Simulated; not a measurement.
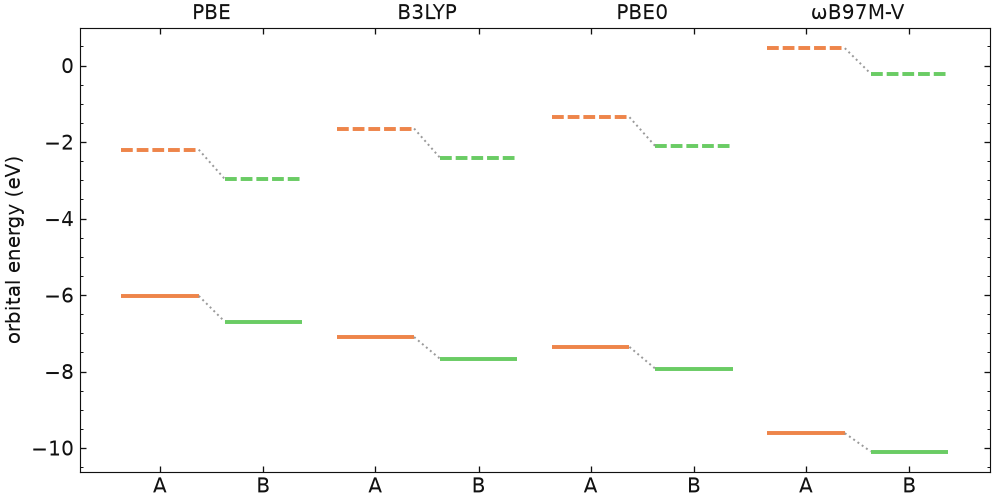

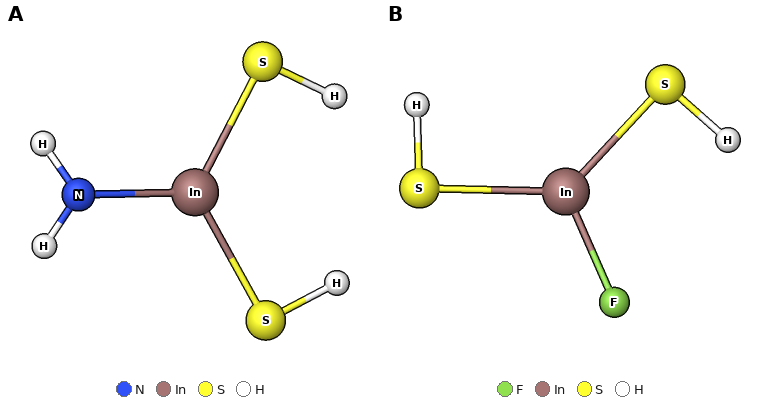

One change: A, InNH₄S₂ (SMILES [NH2][In]([SH])[SH]), becomes B, InH₂S₂F (SMILES [F][In]([SH])[SH]). NH₂ on In is replaced by F. HOMO (solid) and LUMO (dashed) computed in def2-TZVPP at PBE0-D4/def2-TZVP geometries, both minima by their frequencies, gas phase. Empty levels above zero depend strongly on the basis.

**What does the change do to HOMO and LUMO?**

PBE: the HOMO falls by 0.67 eV, the LUMO falls by 0.76 eV, and the separation goes from 3.82 to 3.73 eV. B3LYP: the HOMO falls by 0.57 eV, the LUMO falls by 0.76 eV, and the separation goes from 5.45 to 5.26 eV. PBE0: the HOMO falls by 0.57 eV, the LUMO falls by 0.76 eV, and the separation goes from 6.01 to 5.82 eV. ωB97M-V: the HOMO falls by 0.48 eV, the LUMO falls by 0.67 eV, and the separation goes from 10.07 to 9.88 eV.

**Do the functionals agree on the effect?**

They agree on the direction for both levels; the HOMO shift lies between −0.67 and −0.48 eV and the LUMO shift between −0.76 and −0.67 eV, while the separations themselves differ by up to 6.2 eV between functionals.

Known limits of this run: core potentials past krypton; spin-orbit coupling is left out, and with In it can shift these values.
